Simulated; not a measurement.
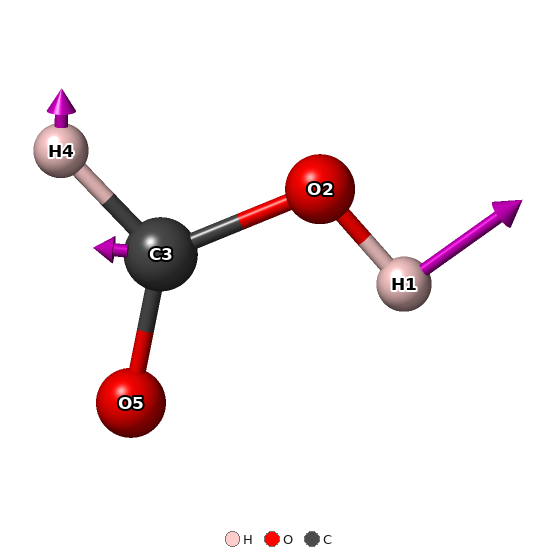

The arrows show one normal mode. Harmonic vibrations computed with RKS PBE0-D4/def2-TZVP at a stationary point of the same level.

> At what wavenumber does it lie?

1317 cm⁻¹; it is mode 5 of 9 counted from the lowest.

Run time: the PBE0-D4/def2-TZVP vibrational analysis behind this (5 atoms in its input) took 23 s of wall time on 2 threads of Arm Neoverse V1. The host was shared, and the program was a development build.
